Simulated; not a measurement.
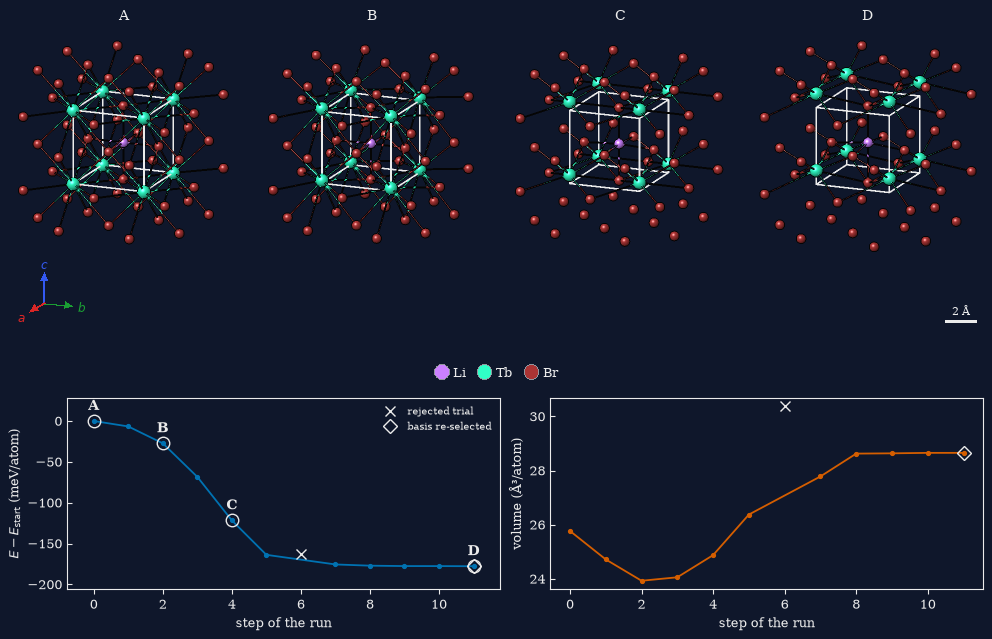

Frames of a relaxation of a crystal of LiTbBr3 (a generated structure, set up in P4mm), marked on the history of the run. A ball-and-stick model of the cell of the calculation, seen slightly off an axis.

All numbers below come from DFT PBE, scalar-relativistic, plane waves, PAW; 4f electrons in the core of a trivalent norm-conserving potential. (plane-wave cutoff 690 eV; k-point mesh 8 × 8 × 8; occupations gaussian; smearing width 0.1 eV; no spin polarisation; cell and atoms relaxed; force threshold 0.01 eV/Å; at most 80 steps)

Describe the path.

Answer. The Tb atom moves most relative to the cell: 0.97 Å along +c. Largest moves by element: Tb 0.97 Å, Br 0.34 Å, Li 0.09 Å. The drawn cell changes as follows: a = b 5.053 → 5.217 Å (+3.2 %), c 5.046 → 5.264 Å (+4.3 %); the volume changes by +11.2 %. Some distances before and after: Br–Tb 3.611 → 4.773 Å, Br–Tb 3.530 → 2.900 Å, Br–Tb 3.574 → 3.888 Å, Br–Li 2.523 → 2.748 Å. Near contacts open, among them: Br–Tb (3.61 → 4.77 Å). Bond angles that change, for instance: Tb–Br–Tb 91.4° → 128.2°, Tb–Br–Tb 178.1° → 143.2°, Li–Br–Tb 90.9° → 108.4°. The space group stays P4mm (No. 99). The energy falls by 178 meV per atom in 9 accepted moves (11 points after the start). The largest force component goes from 0.14 to 0.0078 eV/Å. Pressure: −1.36 GPa at the start and 0.03 GPa at the end. The line search rejected the trial step at point 6 of the run, counted from 0. At 1 point the geometry stayed and the basis and grid were re-selected for the new cell (energy shift of 0.2 meV per atom at most each time). Energy changes below include the shifts from bases selected anew. From step 0 to 2: the Tb atom moves most (0.22 Å), volume −7.1 %, energy −27.4 meV per atom. From step 2 to 4: the Tb atom moves most (0.39 Å), volume +4.0 %, energy −94.3 meV per atom. From step 4 to 11: the Tb atom moves most (0.32 Å), volume +15.2 %, energy −56.1 meV per atom.

Limits of the set-up: an odd number of electrons was run without spin polarisation, which fails if the electron would localise.

Cost: the PBE cell relaxation behind this (5 atoms in its input) took 23 min of wall time on one thread of Intel Xeon at 2.5 GHz (Skylake/Cascade Lake), with a peak memory of 0.8 GiB. Command: `dft run input.yaml --threads 1 --pin off --max-ram 2560MiB --backend cpu --events-out ev --progress --plain --runs-dir out`. The host was shared, so the time is rough. The program was a development build.
